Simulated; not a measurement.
## Geometry relaxation of CBr₄

CBr₄ (carbon tetrabromide), computed with HF/STO-3G, RHF.

The geometry comes from this level: PBE0-D4/def2-TZVP. Figures and captions count atoms from 1; the log counts them from 0 in places.

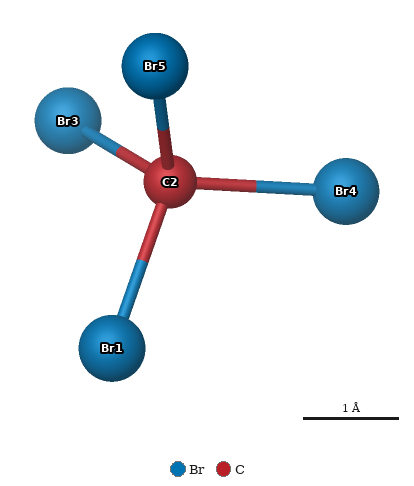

Fig. 1: The structure as given in the input (ball-and-stick view, seen at a tilt; atoms are numbered from 1 in the order of the input).

### Input
```yaml
basis:
  gaussian:
    orbitals: STO-3G
crystal:
  periodic: [false, false, false]
  atoms:
    - {symbol: Br, position_ang: [0.150270, -0.875210, 1.716170]}
    - {symbol: C, position_ang: [0.000000, -0.000010, -0.000010]}
    - {symbol: Br, position_ang: [-1.313090, 1.413260, 0.110510]}
    - {symbol: Br, position_ang: [-0.548950, -1.286460, -1.333240]}
    - {symbol: Br, position_ang: [1.711770, 0.748420, -0.493430]}
hamiltonian:
  xc: hf
relax:
  f_tol: 0.002
output:
  orbitals: {seedname: orbitals}
```

Machine: 1 thread of Intel Xeon @ 2.50GHz (Skylake/Cascade Lake), 12 GiB of memory available, shared host.

Launch command:
```bash
dft run job.yaml --threads 1 --pin off --max-ram 3480MiB --events-out events.jsonl --progress --plain --runs-dir runs
```

### Log
```
The last accepted step is kept in runs//last_step.txt (removed where the run ends without a failure and the disk answers)
Functional definition: HF
  name "HF"
  exchange = exact_x
  correlation = 0
819 factors; integrals over basis functions are off by at most 6.5e-6 eV
mean field evaluation 1: about -277984.4069 eV, gradient 4.8e1 eV
mean field evaluation 2: about -277984.4955 eV, gradient 4.8e1 eV
mean field evaluation 4: about -277992.9908 eV, gradient 1.4e0 eV
mean field evaluation 8: about -277993.0045 eV, gradient 3.1e-2 eV
mean field -277993.00448155 eV, -10216.0544842707 hartree, gradient 2.3e-5 eV, S^2 0.000000; 0 other end points of the search recorded, 0 dependent functions left out
the calculation of the forces begins
reference -277993.00448155 eV, -10216.0544842707 hartree; 73, 73 occupied and 4, 4 virtual orbitals, 819 factors
relax step   1: F+E_penalty+E_count = -277993.00448155 eV  Δ(F+E_penalty+E_count) = +0.000e0 eV  max|allowed force component| = 4.631e-1 eV/Å  Δτ_max = 0.0000 Å  (25 SCF iters, accepted)
these checks for a lower state are left out or cut short: starts, cluster_reference, orbital_swaps, neighbouring_geometries, increment
819 factors; integrals over basis functions are off by at most 6.1e-6 eV
mean field -277993.02074458 eV, -10216.0550819261 hartree, gradient 3.3e-5 eV, S^2 0.000000; 0 other end points of the search recorded, 0 dependent functions left out
the calculation of the forces begins
reference -277993.02074458 eV, -10216.0550819261 hartree; 73, 73 occupied and 4, 4 virtual orbitals, 819 factors
relax step   2: F+E_penalty+E_count = -277993.02074458 eV  Δ(F+E_penalty+E_count) = -1.626e-2 eV  max|allowed force component| = 7.940e-2 eV/Å  Δτ_max = 0.0192 Å  (19 SCF iters, accepted)
these checks for a lower state are left out or cut short: starts, cluster_reference, orbital_swaps, neighbouring_geometries, increment
819 factors; integrals over basis functions are off by at most 6.2e-6 eV
mean field evaluation 16: about -277992.9187 eV, gradient 2.1e-1 eV
mean field -277993.02126385 eV, -10216.0551010089 hartree, gradient 3.4e-5 eV, S^2 0.000000; 0 other end points of the search recorded, 0 dependent functions left out
the calculation of the forces begins
reference -277993.02126385 eV, -10216.0551010089 hartree; 73, 73 occupied and 4, 4 virtual orbitals, 819 factors
relax step   3: F+E_penalty+E_count = -277993.02126385 eV  Δ(F+E_penalty+E_count) = -5.193e-4 eV  max|allowed force component| = 9.028e-4 eV/Å  Δτ_max = 0.0030 Å  (21 SCF iters, accepted)
819 factors; integrals over basis functions are off by at most 6.2e-6 eV
mean field evaluation 32: about -277993.0258 eV, gradient 1.9e-5 eV
```

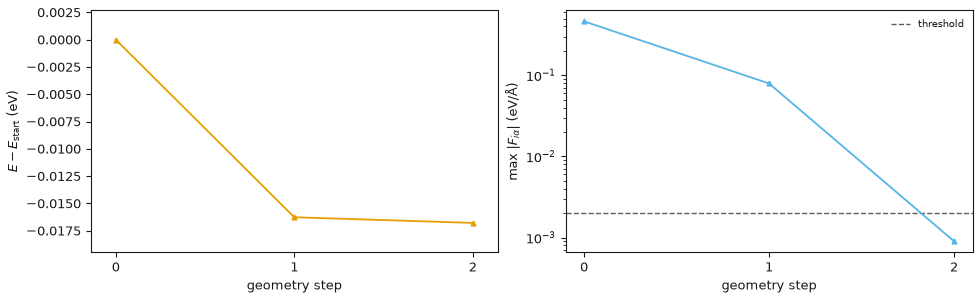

Fig. 2: Progress of the relaxation, step by step (the first geometry is step 0 here and step 1 in the log).

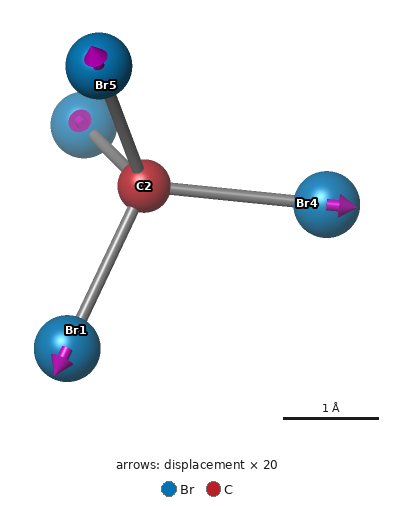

Fig. 3: The starting structure with the displacements as pink arrows, magnified 20 times (ball-and-stick view, seen on its broad side). The two geometries are laid on each other by the best rigid fit. The largest moves after the best rigid fit, 0.016 Å, are those of Br1, Br3, Br4 and Br5. C stays in place. Distances before and after: Br1–C2 1.932 → 1.949 Å. After 2 geometry steps the energy has fallen by 0.017 eV. Largest force component: 0.46 eV/Å at the start, 0.0009 eV/Å at the end. (Atoms are counted from 1 in the order of the input.)

```
mean field -277993.02126385 eV, -10216.0551010089 hartree, gradient 3.4e-5 eV, S^2 0.000000; 1 other end points of the search recorded, 0 dependent functions left out
the calculation of the forces begins
reference -277993.02126385 eV, -10216.0551010089 hartree; 73, 73 occupied and 4, 4 virtual orbitals, 819 factors
Total energy: -277993.02126385 eV, -10216.0551010089 hartree
Atom 0 at     0.151529    -0.882546     1.730608 Å, force     0.000089    -0.000587     0.000169 eV/Å
Atom 1 at     0.000001    -0.000043    -0.000017 Å, force    -0.000016     0.000495     0.000220 eV/Å
Atom 2 at    -1.324099     1.425140     0.111447 Å, force    -0.000903     0.000446    -0.000117 eV/Å
Atom 3 at    -0.553578    -1.297286    -1.344471 Å, force     0.000100    -0.000152     0.000068 eV/Å
Atom 4 at     1.726146     0.754736    -0.497568 Å, force     0.000730    -0.000202    -0.000340 eV/Å
Dipole moment:     0.000001    -0.000038    -0.000015 e Å
```

### Trajectory as extended XYZ (Å, eV, eV/Å), 3 frames, from step=1 to step=3
```
5
Properties=species:S:1:pos:R:3:forces:R:3 step=1 energy=-277993.00448
Br    0.1503   -0.8752    1.7162    0.0406  -0.2363   0.4631
C     0.0000    0.0000    0.0000    0.0000  -0.0001   0.0003
Br   -1.3131    1.4133    0.1105   -0.3549   0.3817   0.0298
Br   -0.5490   -1.2865   -1.3332   -0.1481  -0.3472  -0.3598
Br    1.7118    0.7484   -0.4934    0.4624   0.2020  -0.1333
5
Properties=species:S:1:pos:R:3:forces:R:3 step=2 energy=-277993.02074
Br    0.1518   -0.8839    1.7332   -0.0070   0.0408  -0.0793
C     0.0000    0.0000    0.0000    0.0000  -0.0004  -0.0001
Br   -1.3262    1.4273    0.1116    0.0611  -0.0654  -0.0050
Br   -0.5544   -1.2992   -1.3464    0.0252   0.0594   0.0614
Br    1.7288    0.7558   -0.4983   -0.0794  -0.0343   0.0230
5
Properties=species:S:1:pos:R:3:forces:R:3 step=3 energy=-277993.02126
Br    0.1515   -0.8825    1.7306    0.0001  -0.0006   0.0002
C     0.0000    0.0000    0.0000    0.0000   0.0005   0.0002
Br   -1.3241    1.4251    0.1114   -0.0009   0.0004  -0.0001
Br   -0.5536   -1.2973   -1.3445    0.0001  -0.0002   0.0001
Br    1.7261    0.7547   -0.4976    0.0007  -0.0002  -0.0003
```

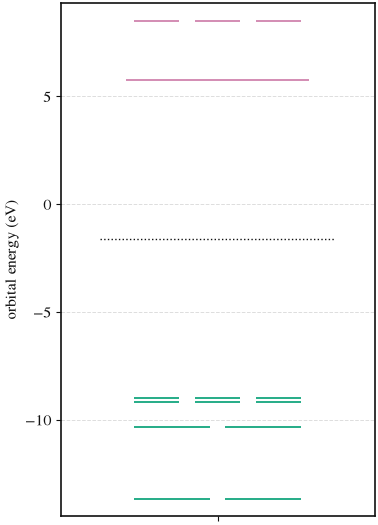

Fig. 4: Orbital energies near the frontier; the dotted line parts filled from empty levels, and levels within 0.02 eV of each other stand side by side. Highest filled −9.01 eV, lowest empty 5.73 eV, 14.74 eV apart.

### Results in brief

- outcome: converged
- total energy: −10216.055101 hartree
- basis functions: 77
- largest force: 0.001 eV/Å
- SCF solution under orbital rotations: stable
- HOMO: −9.01 eV
- LUMO: 5.73 eV
- dipole moment: 0.00 D
- wall time: 24 s
- peak memory: 0.25 GiB
